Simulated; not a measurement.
Molecular dynamics of CH$_{7}$OSi (part 1 of 5)

The run: molecular dynamics of CH$_{7}$OSi, multiplicity 2. Method and program: UKS BLYP-D4/def2-SVP.

It belongs to a series of runs on one base structure; here: dynamics from the highest image of the converged band. Figures and captions count atoms from 1; the log counts them from 0 in places.

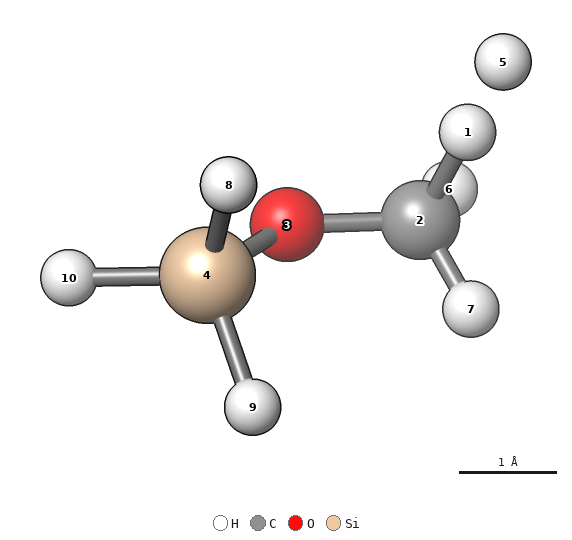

*The starting structure (ball-and-stick view, seen at a tilt; atoms are numbered from 1 in the order of the input).*

Bond lengths as drawn: C–H 1.11 to 1.30 Å, C–O 1.39 Å, H–Si 1.49 to 1.50 Å and O–Si 1.70 Å.

**Input file**
```yaml
crystal:
  periodic: [false, false, false]
  atoms:
    - { symbol: H, position_ang: [-0.278075, 0.731983, -1.510444] }
    - { symbol: C, position_ang: [0.202158, -0.417637, -1.156293] }
    - { symbol: O, position_ang: [-0.361975, -0.837705, 0.04294] }
    - { symbol: Si, position_ang: [-0.083519, -0.102087, 1.544809] }
    - { symbol: H, position_ang: [-0.67125, 1.675915, -1.757798] }
    - { symbol: H, position_ang: [-0.082237, -1.094263, -1.986081] }
    - { symbol: H, position_ang: [1.301153, -0.239167, -1.117456] }
    - { symbol: H, position_ang: [-0.659936, 1.283122, 1.576825] }
    - { symbol: H, position_ang: [1.393833, -0.025788, 1.814193] }
    - { symbol: H, position_ang: [-0.760253, -0.974273, 2.549303] }
magnetization:
  spin_polarized: true
  initial_magnetization: 1
basis:
  gaussian: { orbitals: def2-SVP }
hamiltonian:
  xc: blyp
  dispersion: d4
md:
  timestep: 0.5
  n_steps: 200
  ensemble: nve
  temperature: 300.0
  initial_velocities: maxwell_boltzmann
  seed: 10887
```

Run on 2 threads of Intel Xeon (Sapphire Rapids), 16 GiB of memory available, shared host.

Run as:
```bash
dft run input.yaml --threads 2 --pin off --max-ram 3072MiB --backend cpu --events-out ev --progress --plain --runs-dir out
```

**Output**
```
Engine: dft, x86_64-unknown-linux-gnu
Functional definition: BLYP
  parameter beta = 0.0042
  parameter a = 0.04918
  parameter b = 0.132
  parameter c = 0.2533
  parameter d = 0.349
  exchange = b88_x(beta = beta)
  correlation = lyp_c(a = a, b = b, c = c, d = d)
903 factors; their error is unknown
mean field evaluation 1: about -11061.2527 eV, gradient 3.6e1 eV
mean field evaluation 2: about -11033.4132 eV, gradient 8.7e1 eV
mean field evaluation 4: about -11066.7850 eV, gradient 7.3e0 eV
mean field evaluation 8: about -11067.0159 eV, gradient 1.8e-1 eV
mean field evaluation 16: about -11066.9641 eV, gradient 1.0e-4 eV
mean field -11066.96412538 eV, -406.7034301500 hartree, gradient 2.6e-5 eV, S^2 0.754309; 0 other end points of the search recorded, 0 dependent functions left out
the calculation of the forces begins
reference -11066.96448094 eV, -406.7034432165 hartree; 18, 17 occupied and 63, 64 virtual orbitals, 903 factors
md step     0: t =     0.00 fs  T =   300.0 K  F+E_penalty+E_count = -11067.30760446 eV  E_kin = 0.310224 eV  conserved = -11066.99738046 eV  (29 SCF iters)
these checks for a lower state are left out or cut short: starts, cluster_reference, orbital_swaps, neighbouring_geometries, increment
903 factors; their error is unknown
mean field -11066.95976224 eV, -406.7032698077 hartree, gradient 9.8e-6 eV, S^2 0.754336; 0 other end points of the search recorded, 0 dependent functions left out
the calculation of the forces begins
reference -11066.96011843 eV, -406.7032828973 hartree; 18, 17 occupied and 63, 64 virtual orbitals, 903 factors
md step     1: t =     0.50 fs  T =   295.5 K  F+E_penalty+E_count = -11067.30285142 eV  E_kin = 0.305521 eV  conserved = -11066.99733079 eV  (33 SCF iters, 3 dispersion substeps)
[... from here on the SCF iterations and repeated set-up lines of each step are left out, up to the last step ...]
md step     2: t =     1.00 fs  T =   282.8 K  F+E_penalty+E_count = -11067.28967401 eV  E_kin = 0.292459 eV  conserved = -11066.99721458 eV  (33 SCF iters, 3 dispersion substeps)
md step     3: t =     1.50 fs  T =   263.8 K  F+E_penalty+E_count = -11067.26987461 eV  E_kin = 0.272814 eV  conserved = -11066.99706108 eV  (32 SCF iters, 3 dispersion substeps)
md step     4: t =     2.00 fs  T =   240.8 K  F+E_penalty+E_count = -11067.24586317 eV  E_kin = 0.248964 eV  conserved = -11066.99689927 eV  (32 SCF iters, 3 dispersion substeps)
md step     5: t =     2.50 fs  T =   216.1 K  F+E_penalty+E_count = -11067.22019710 eV  E_kin = 0.223443 eV  conserved = -11066.99675376 eV  (33 SCF iters, 3 dispersion substeps)
md step     6: t =     3.00 fs  T =   192.0 K  F+E_penalty+E_count = -11067.19518594 eV  E_kin = 0.198544 eV  conserved = -11066.99664195 eV  (33 SCF iters, 3 dispersion substeps)
md step     7: t =     3.50 fs  T =   170.2 K  F+E_penalty+E_count = -11067.17260974 eV  E_kin = 0.176036 eV  conserved = -11066.99657334 eV  (33 SCF iters, 3 dispersion substeps)
md step     8: t =     4.00 fs  T =   151.8 K  F+E_penalty+E_count = -11067.15356755 eV  E_kin = 0.157019 eV  conserved = -11066.99654865 eV  (33 SCF iters, 3 dispersion substeps)
md step     9: t =     4.50 fs  T =   137.2 K  F+E_penalty+E_count = -11067.13846417 eV  E_kin = 0.141904 eV  conserved = -11066.99656057 eV  (33 SCF iters, 3 dispersion substeps)
md step    10: t =     5.00 fs  T =   126.2 K  F+E_penalty+E_count = -11067.12713312 eV  E_kin = 0.130539 eV  conserved = -11066.99659396 eV  (33 SCF iters, 3 dispersion substeps)
md step    11: t =     5.50 fs  T =   118.4 K  F+E_penalty+E_count = -11067.11908369 eV  E_kin = 0.122456 eV  conserved = -11066.99662755 eV  (33 SCF iters, 3 dispersion substeps)
md step    12: t =     6.00 fs  T =   113.3 K  F+E_penalty+E_count = -11067.11383053 eV  E_kin = 0.117190 eV  conserved = -11066.99664100 eV  (33 SCF iters, 3 dispersion substeps)
md step    13: t =     6.50 fs  T =   110.8 K  F+E_penalty+E_count = -11067.11120896 eV  E_kin = 0.114586 eV  conserved = -11066.99662264 eV  (33 SCF iters, 3 dispersion substeps)
md step    14: t =     7.00 fs  T =   111.2 K  F+E_penalty+E_count = -11067.11154535 eV  E_kin = 0.114967 eV  conserved = -11066.99657829 eV  (33 SCF iters, 3 dispersion substeps)
md step    15: t =     7.50 fs  T =   115.1 K  F+E_penalty+E_count = -11067.11555701 eV  E_kin = 0.119024 eV  conserved = -11066.99653308 eV  (32 SCF iters, 3 dispersion substeps)
md step    16: t =     8.00 fs  T =   123.2 K  F+E_penalty+E_count = -11067.12395862 eV  E_kin = 0.127437 eV  conserved = -11066.99652188 eV  (32 SCF iters, 3 dispersion substeps)
md step    17: t =     8.50 fs  T =   135.7 K  F+E_penalty+E_count = -11067.13692569 eV  E_kin = 0.140352 eV  conserved = -11066.99657346 eV  (31 SCF iters, 3 dispersion substeps)
md step    18: t =     9.00 fs  T =   151.8 K  F+E_penalty+E_count = -11067.15368656 eV  E_kin = 0.156999 eV  conserved = -11066.99668762 eV  (32 SCF iters, 3 dispersion substeps)
md step    19: t =     9.50 fs  T =   169.9 K  F+E_penalty+E_count = -11067.17251790 eV  E_kin = 0.175682 eV  conserved = -11066.99683543 eV  (32 SCF iters, 3 dispersion substeps)
md step    20: t =    10.00 fs  T =   187.8 K  F+E_penalty+E_count = -11067.19117839 eV  E_kin = 0.194206 eV  conserved = -11066.99697249 eV  (32 SCF iters, 3 dispersion substeps)
md step    21: t =    10.50 fs  T =   203.6 K  F+E_penalty+E_count = -11067.20757743 eV  E_kin = 0.210516 eV  conserved = -11066.99706096 eV  (32 SCF iters, 3 dispersion substeps)
md step    22: t =    11.00 fs  T =   215.9 K  F+E_penalty+E_count = -11067.22035145 eV  E_kin = 0.223266 eV  conserved = -11066.99708545 eV  (32 SCF iters, 3 dispersion substeps)
md step    23: t =    11.50 fs  T =   224.4 K  F+E_penalty+E_count = -11067.22910651 eV  E_kin = 0.232051 eV  conserved = -11066.99705595 eV  (32 SCF iters, 3 dispersion substeps)
md step    24: t =    12.00 fs  T =   229.5 K  F+E_penalty+E_count = -11067.23428022 eV  E_kin = 0.237282 eV  conserved = -11066.99699867 eV  (30 SCF iters, 3 dispersion substeps)
md step    25: t =    12.50 fs  T =   231.9 K  F+E_penalty+E_count = -11067.23674878 eV  E_kin = 0.239805 eV  conserved = -11066.99694342 eV  (31 SCF iters, 3 dispersion substeps)
md step    26: t =    13.00 fs  T =   232.5 K  F+E_penalty+E_count = -11067.23737213 eV  E_kin = 0.240460 eV  conserved = -11066.99691255 eV  (31 SCF iters, 3 dispersion substeps)
md step    27: t =    13.50 fs  T =   231.8 K  F+E_penalty+E_count = -11067.23664595 eV  E_kin = 0.239731 eV  conserved = -11066.99691516 eV  (32 SCF iters, 3 dispersion substeps)
md step    28: t =    14.00 fs  T =   229.8 K  F+E_penalty+E_count = -11067.23455130 eV  E_kin = 0.237604 eV  conserved = -11066.99694687 eV  (32 SCF iters, 3 dispersion substeps)
md step    29: t =    14.50 fs  T =   225.9 K  F+E_penalty+E_count = -11067.23060849 eV  E_kin = 0.233613 eV  conserved = -11066.99699543 eV  (32 SCF iters, 3 dispersion substeps)
md step    30: t =    15.00 fs  T =   219.5 K  F+E_penalty+E_count = -11067.22407318 eV  E_kin = 0.227030 eV  conserved = -11066.99704330 eV  (31 SCF iters, 3 dispersion substeps)
md step    31: t =    15.50 fs  T =   210.0 K  F+E_penalty+E_count = -11067.21420560 eV  E_kin = 0.217132 eV  conserved = -11066.99707362 eV  (31 SCF iters, 3 dispersion substeps)
md step    32: t =    16.00 fs  T =   196.8 K  F+E_penalty+E_count = -11067.20054313 eV  E_kin = 0.203471 eV  conserved = -11066.99707242 eV  (31 SCF iters, 3 dispersion substeps)
md step    33: t =    16.50 fs  T =   180.0 K  F+E_penalty+E_count = -11067.18313750 eV  E_kin = 0.186111 eV  conserved = -11066.99702664 eV  (31 SCF iters, 3 dispersion substeps)
md step    34: t =    17.00 fs  T =   160.3 K  F+E_penalty+E_count = -11067.16274471 eV  E_kin = 0.165813 eV  conserved = -11066.99693137 eV  (32 SCF iters, 3 dispersion substeps)
md step    35: t =    17.50 fs  T =   139.4 K  F+E_penalty+E_count = -11067.14091259 eV  E_kin = 0.144123 eV  conserved = -11066.99678931 eV  (32 SCF iters, 3 dispersion substeps)
md step    36: t =    18.00 fs  T =   119.2 K  F+E_penalty+E_count = -11067.11992054 eV  E_kin = 0.123303 eV  conserved = -11066.99661803 eV  (32 SCF iters, 3 dispersion substeps)
md step    37: t =    18.50 fs  T =   102.5 K  F+E_penalty+E_count = -11067.10249233 eV  E_kin = 0.106042 eV  conserved = -11066.99645008 eV  (30 SCF iters, 3 dispersion substeps)
md step    38: t =    19.00 fs  T =    91.8 K  F+E_penalty+E_count = -11067.09127544 eV  E_kin = 0.094948 eV  conserved = -11066.99632786 eV  (26 SCF iters, 3 dispersion substeps)
md step    39: t =    19.50 fs  T =    88.9 K  F+E_penalty+E_count = -11067.08818620 eV  E_kin = 0.091898 eV  conserved = -11066.99628801 eV  (27 SCF iters, 3 dispersion substeps)
md step    40: t =    20.00 fs  T =    94.3 K  F+E_penalty+E_count = -11067.09384463 eV  E_kin = 0.097498 eV  conserved = -11066.99634643 eV  (27 SCF iters, 3 dispersion substeps)
md step    41: t =    20.50 fs  T =   107.2 K  F+E_penalty+E_count = -11067.10733265 eV  E_kin = 0.110842 eV  conserved = -11066.99649040 eV  (32 SCF iters, 3 dispersion substeps)
md step    42: t =    21.00 fs  T =   125.4 K  F+E_penalty+E_count = -11067.12639154 eV  E_kin = 0.129707 eV  conserved = -11066.99668426 eV  (32 SCF iters, 3 dispersion substeps)
md step    43: t =    21.50 fs  T =   146.1 K  F+E_penalty+E_count = -11067.14797580 eV  E_kin = 0.151093 eV  conserved = -11066.99688306 eV  (32 SCF iters, 3 dispersion substeps)
md step    44: t =    22.00 fs  T =   166.2 K  F+E_penalty+E_count = -11067.16894918 eV  E_kin = 0.171901 eV  conserved = -11066.99704846 eV  (31 SCF iters, 3 dispersion substeps)
md step    45: t =    22.50 fs  T =   183.3 K  F+E_penalty+E_count = -11067.18669688 eV  E_kin = 0.189542 eV  conserved = -11066.99715534 eV  (31 SCF iters, 3 dispersion substeps)
md step    46: t =    23.00 fs  T =   195.7 K  F+E_penalty+E_count = -11067.19953127 eV  E_kin = 0.202338 eV  conserved = -11066.99719336 eV  (32 SCF iters, 3 dispersion substeps)
md step    47: t =    23.50 fs  T =   202.8 K  F+E_penalty+E_count = -11067.20686005 eV  E_kin = 0.209696 eV  conserved = -11066.99716453 eV  (31 SCF iters, 3 dispersion substeps)
md step    48: t =    24.00 fs  T =   205.1 K  F+E_penalty+E_count = -11067.20914206 eV  E_kin = 0.212057 eV  conserved = -11066.99708521 eV  (32 SCF iters, 3 dispersion substeps)
md step    49: t =    24.50 fs  T =   203.7 K  F+E_penalty+E_count = -11067.20764254 eV  E_kin = 0.210663 eV  conserved = -11066.99697949 eV  (31 SCF iters, 3 dispersion substeps)
md step    50: t =    25.00 fs  T =   200.3 K  F+E_penalty+E_count = -11067.20403867 eV  E_kin = 0.207161 eV  conserved = -11066.99687776 eV  (32 SCF iters, 3 dispersion substeps)
md step    51: t =    25.50 fs  T =   196.4 K  F+E_penalty+E_count = -11067.19993751 eV  E_kin = 0.203129 eV  conserved = -11066.99680875 eV  (32 SCF iters, 3 dispersion substeps)
md step    52: t =    26.00 fs  T =   193.1 K  F+E_penalty+E_count = -11067.19643050 eV  E_kin = 0.199640 eV  conserved = -11066.99679006 eV  (32 SCF iters, 3 dispersion substeps)
md step    53: t =    26.50 fs  T =   190.5 K  F+E_penalty+E_count = -11067.19382256 eV  E_kin = 0.197000 eV  conserved = -11066.99682219 eV  (32 SCF iters, 3 dispersion substeps)
md step    54: t =    27.00 fs  T =   188.3 K  F+E_penalty+E_count = -11067.19162732 eV  E_kin = 0.194739 eV  conserved = -11066.99688825 eV  (31 SCF iters, 3 dispersion substeps)
md step    55: t =    27.50 fs  T =   185.6 K  F+E_penalty+E_count = -11067.18883318 eV  E_kin = 0.191874 eV  conserved = -11066.99695951 eV  (31 SCF iters, 3 dispersion substeps)
md step    56: t =    28.00 fs  T =   181.2 K  F+E_penalty+E_count = -11067.18435737 eV  E_kin = 0.187354 eV  conserved = -11066.99700338 eV  (31 SCF iters, 3 dispersion substeps)
md step    57: t =    28.50 fs  T =   174.6 K  F+E_penalty+E_count = -11067.17755267 eV  E_kin = 0.180559 eV  conserved = -11066.99699415 eV  (29 SCF iters, 3 dispersion substeps)
md step    58: t =    29.00 fs  T =   166.0 K  F+E_penalty+E_count = -11067.16860265 eV  E_kin = 0.171680 eV  conserved = -11066.99692274 eV  (31 SCF iters, 3 dispersion substeps)
md step    59: t =    29.50 fs  T =   156.5 K  F+E_penalty+E_count = -11067.15864965 eV  E_kin = 0.161845 eV  conserved = -11066.99680469 eV  (31 SCF iters, 3 dispersion substeps)
md step    60: t =    30.00 fs  T =   147.8 K  F+E_penalty+E_count = -11067.14954746 eV  E_kin = 0.152871 eV  conserved = -11066.99667688 eV  (31 SCF iters, 3 dispersion substeps)
md step    61: t =    30.50 fs  T =   141.9 K  F+E_penalty+E_count = -11067.14327572 eV  E_kin = 0.146689 eV  conserved = -11066.99658664 eV  (32 SCF iters, 3 dispersion substeps)
md step    62: t =    31.00 fs  T =   139.9 K  F+E_penalty+E_count = -11067.14121824 eV  E_kin = 0.144650 eV  conserved = -11066.99656841 eV  (32 SCF iters, 3 dispersion substeps)
md step    63: t =    31.50 fs  T =   142.2 K  F+E_penalty+E_count = -11067.14363932 eV  E_kin = 0.147012 eV  conserved = -11066.99662727 eV  (32 SCF iters, 3 dispersion substeps)
md step    64: t =    32.00 fs  T =   147.8 K  F+E_penalty+E_count = -11067.14960960 eV  E_kin = 0.152873 eV  conserved = -11066.99673673 eV  (32 SCF iters, 3 dispersion substeps)
md step    65: t =    32.50 fs  T =   155.3 K  F+E_penalty+E_count = -11067.15739898 eV  E_kin = 0.160543 eV  conserved = -11066.99685573 eV  (32 SCF iters, 3 dispersion substeps)
md step    66: t =    33.00 fs  T =   162.6 K  F+E_penalty+E_count = -11067.16509900 eV  E_kin = 0.168149 eV  conserved = -11066.99695031 eV  (32 SCF iters, 3 dispersion substeps)
md step    67: t =    33.50 fs  T =   168.4 K  F+E_penalty+E_count = -11067.17116465 eV  E_kin = 0.174161 eV  conserved = -11066.99700364 eV  (31 SCF iters, 3 dispersion substeps)
md step    68: t =    34.00 fs  T =   171.8 K  F+E_penalty+E_count = -11067.17469598 eV  E_kin = 0.177680 eV  conserved = -11066.99701551 eV  (32 SCF iters, 3 dispersion substeps)
md step    69: t =    34.50 fs  T =   172.6 K  F+E_penalty+E_count = -11067.17546244 eV  E_kin = 0.178468 eV  conserved = -11066.99699435 eV  (32 SCF iters, 3 dispersion substeps)
md step    70: t =    35.00 fs  T =   171.0 K  F+E_penalty+E_count = -11067.17378793 eV  E_kin = 0.176839 eV  conserved = -11066.99694843 eV  (32 SCF iters, 3 dispersion substeps)
md step    71: t =    35.50 fs  T =   167.8 K  F+E_penalty+E_count = -11067.17041136 eV  E_kin = 0.173526 eV  conserved = -11066.99688540 eV  (32 SCF iters, 3 dispersion substeps)
md step    72: t =    36.00 fs  T =   163.9 K  F+E_penalty+E_count = -11067.16634529 eV  E_kin = 0.169529 eV  conserved = -11066.99681633 eV  (31 SCF iters, 3 dispersion substeps)
md step    73: t =    36.50 fs  T =   160.5 K  F+E_penalty+E_count = -11067.16268403 eV  E_kin = 0.165925 eV  conserved = -11066.99675891 eV  (32 SCF iters, 3 dispersion substeps)
md step    74: t =    37.00 fs  T =   158.2 K  F+E_penalty+E_count = -11067.16031779 eV  E_kin = 0.163582 eV  conserved = -11066.99673566 eV  (32 SCF iters, 3 dispersion substeps)
md step    75: t =    37.50 fs  T =   157.5 K  F+E_penalty+E_count = -11067.15959283 eV  E_kin = 0.162830 eV  conserved = -11066.99676289 eV  (31 SCF iters, 3 dispersion substeps)
md step    76: t =    38.00 fs  T =   157.9 K  F+E_penalty+E_count = -11067.16007211 eV  E_kin = 0.163233 eV  conserved = -11066.99683946 eV  (30 SCF iters, 3 dispersion substeps)
md step    77: t =    38.50 fs  T =   158.2 K  F+E_penalty+E_count = -11067.16057304 eV  E_kin = 0.163633 eV  conserved = -11066.99694000 eV  (31 SCF iters, 3 dispersion substeps)
md step    78: t =    39.00 fs  T =   157.2 K  F+E_penalty+E_count = -11067.15956725 eV  E_kin = 0.162545 eV  conserved = -11066.99702186 eV  (31 SCF iters, 3 dispersion substeps)
md step    79: t =    39.50 fs  T =   153.6 K  F+E_penalty+E_count = -11067.15583620 eV  E_kin = 0.158794 eV  conserved = -11066.99704192 eV  (31 SCF iters, 3 dispersion substeps)
md step    80: t =    40.00 fs  T =   147.1 K  F+E_penalty+E_count = -11067.14912148 eV  E_kin = 0.152144 eV  conserved = -11066.99697759 eV  (31 SCF iters, 3 dispersion substeps)
md step    81: t =    40.50 fs  T =   138.9 K  F+E_penalty+E_count = -11067.14046382 eV  E_kin = 0.143624 eV  conserved = -11066.99683967 eV  (31 SCF iters, 3 dispersion substeps)
md step    82: t =    41.00 fs  T =   130.9 K  F+E_penalty+E_count = -11067.13203552 eV  E_kin = 0.135366 eV  conserved = -11066.99666987 eV  (31 SCF iters, 3 dispersion substeps)
md step    83: t =    41.50 fs  T =   125.7 K  F+E_penalty+E_count = -11067.12649143 eV  E_kin = 0.129966 eV  conserved = -11066.99652554 eV  (31 SCF iters, 3 dispersion substeps)
md step    84: t =    42.00 fs  T =   125.4 K  F+E_penalty+E_count = -11067.12608843 eV  E_kin = 0.129634 eV  conserved = -11066.99645426 eV  (31 SCF iters, 3 dispersion substeps)
md step    85: t =    42.50 fs  T =   131.0 K  F+E_penalty+E_count = -11067.13195216 eV  E_kin = 0.135478 eV  conserved = -11066.99647417 eV  (31 SCF iters, 3 dispersion substeps)
md step    86: t =    43.00 fs  T =   142.4 K  F+E_penalty+E_count = -11067.14378716 eV  E_kin = 0.147216 eV  conserved = -11066.99657089 eV  (31 SCF iters, 3 dispersion substeps)
md step    87: t =    43.50 fs  T =   158.0 K  F+E_penalty+E_count = -11067.16008131 eV  E_kin = 0.163370 eV  conserved = -11066.99671095 eV  (31 SCF iters, 3 dispersion substeps)
md step    88: t =    44.00 fs  T =   175.8 K  F+E_penalty+E_count = -11067.17861337 eV  E_kin = 0.181754 eV  conserved = -11066.99685979 eV  (31 SCF iters, 3 dispersion substeps)
md step    89: t =    44.50 fs  T =   193.4 K  F+E_penalty+E_count = -11067.19699479 eV  E_kin = 0.200002 eV  conserved = -11066.99699278 eV  (31 SCF iters, 3 dispersion substeps)
md step    90: t =    45.00 fs  T =   208.9 K  F+E_penalty+E_count = -11067.21307193 eV  E_kin = 0.215976 eV  conserved = -11066.99709624 eV  (31 SCF iters, 3 dispersion substeps)
md step    91: t =    45.50 fs  T =   220.5 K  F+E_penalty+E_count = -11067.22516298 eV  E_kin = 0.228001 eV  conserved = -11066.99716220 eV  (31 SCF iters, 3 dispersion substeps)
md step    92: t =    46.00 fs  T =   227.3 K  F+E_penalty+E_count = -11067.23219065 eV  E_kin = 0.235004 eV  conserved = -11066.99718704 eV  (31 SCF iters, 3 dispersion substeps)
md step    93: t =    46.50 fs  T =   228.8 K  F+E_penalty+E_count = -11067.23374909 eV  E_kin = 0.236579 eV  conserved = -11066.99716977 eV  (30 SCF iters, 3 dispersion substeps)
md step    94: t =    47.00 fs  T =   225.3 K  F+E_penalty+E_count = -11067.23010368 eV  E_kin = 0.232987 eV  conserved = -11066.99711712 eV  (31 SCF iters, 3 dispersion substeps)
md step    95: t =    47.50 fs  T =   217.6 K  F+E_penalty+E_count = -11067.22207676 eV  E_kin = 0.225032 eV  conserved = -11066.99704522 eV  (31 SCF iters, 3 dispersion substeps)
md step    96: t =    48.00 fs  T =   206.8 K  F+E_penalty+E_count = -11067.21080332 eV  E_kin = 0.213831 eV  conserved = -11066.99697281 eV  (30 SCF iters, 3 dispersion substeps)
md step    97: t =    48.50 fs  T =   193.9 K  F+E_penalty+E_count = -11067.19742324 eV  E_kin = 0.200505 eV  conserved = -11066.99691826 eV  (29 SCF iters, 3 dispersion substeps)
md step    98: t =    49.00 fs  T =   179.8 K  F+E_penalty+E_count = -11067.18281151 eV  E_kin = 0.185923 eV  conserved = -11066.99688855 eV  (30 SCF iters, 3 dispersion substeps)
md step    99: t =    49.50 fs  T =   165.0 K  F+E_penalty+E_count = -11067.16747858 eV  E_kin = 0.170603 eV  conserved = -11066.99687594 eV  (30 SCF iters, 3 dispersion substeps)
md step   100: t =    50.00 fs  T =   149.7 K  F+E_penalty+E_count = -11067.15169298 eV  E_kin = 0.154833 eV  conserved = -11066.99686008 eV  (30 SCF iters, 3 dispersion substeps)
md step   101: t =    50.50 fs  T =   134.4 K  F+E_penalty+E_count = -11067.13578399 eV  E_kin = 0.138965 eV  conserved = -11066.99681889 eV  (31 SCF iters, 3 dispersion substeps)
```

The BLYP-D4/def2-SVP dynamics run behind this (10 atoms in its input) took 4.1 min of wall time on 2 threads of Intel Xeon Platinum 8488C (Sapphire Rapids). The machine was shared, so the time is rough. The program was a development build.
